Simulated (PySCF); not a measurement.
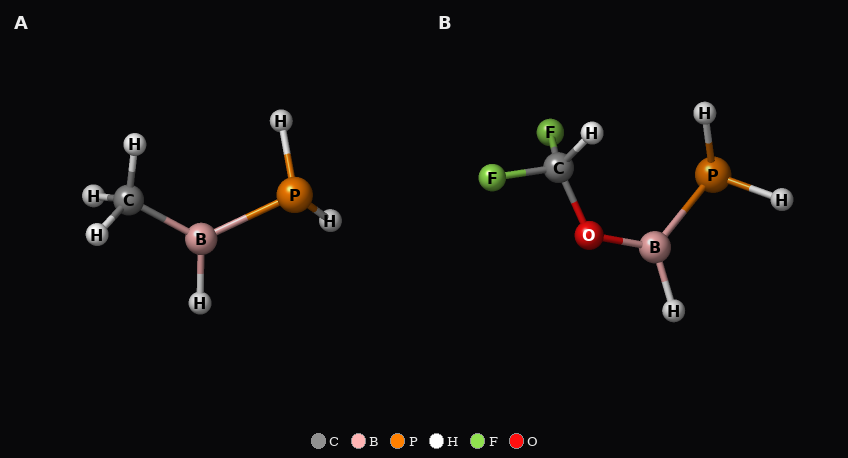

Two related species, optimised with PBE0-D3(BJ)/def2-SVP; properties computed with PySCF 2.14.0. Both: charge 0, singlet.

Identify both.

Answer. A is CH6BP (CBP), B is CH4BF2OP (FC(F)OBP).

Compare them. With PBE0/def2-SVPD: dipole moment (D), HOMO–LUMO gap (eV), HOMO energy (Kohn–Sham orbital) (eV), lowest vertical singlet excitation (eV), mean static polarisability (bohr³). With PBE0-D3(BJ)/def2-SVP: mean C–H length (Å).

```json
{"quantity": "dipole moment (D)", "A": "0.95", "B": "2.14"}
{"quantity": "HOMO–LUMO gap (eV)", "A": "5.98", "B": "6.55"}
{"quantity": "HOMO energy (Kohn–Sham orbital) (eV)", "A": "−7.26", "B": "−7.75"}
{"quantity": "lowest vertical singlet excitation (eV)", "A": "4.97", "B": "5.41"}
{"quantity": "mean static polarisability (bohr³)", "A": "57.6", "B": "60.4"}
{"quantity": "mean C–H length (Å)", "A": "1.103", "B": "1.105"}
```

Each is one conformer, and no frequency run is at hand to confirm it as a minimum.

Wall time of the runs with 9 to 10 atoms in the input: TDDFT PBE0/def2-SVPD (2 runs), 7.2 to 77 s each; PBE0-D3(BJ)/def2-SVP geometry optimisation (2 runs), 12 to 84 s each. They ran on one thread (processor not recorded). Each time covers all that its run computed.
